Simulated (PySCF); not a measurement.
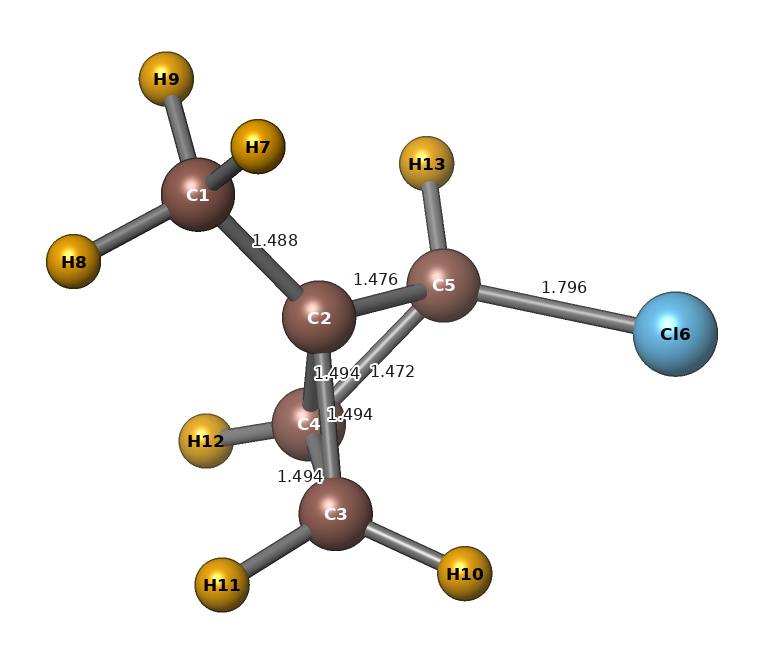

Bond lengths are marked in Å; every bond is drawn as one stick. The geometry was computed by an optimisation with PBE0-D3(BJ)/def2-SVP. No frequency run is at hand to confirm it as a minimum.

Which of the marked bonds are single, double, triple or aromatic?

Answer. C1–C2 single; C2–C3 single; C2–C4 single; C2–C5 single; C3–C4 single; C4–C5 single; C5–Cl6 single.

Write the SMILES.

Answer. C[C@@]12C[C@@H]1[C@@H]2Cl

Cost: the PBE0-D3(BJ)/def2-SVP geometry optimisation behind this (13 atoms in its input) took 27 s of wall time on one thread (processor not recorded).
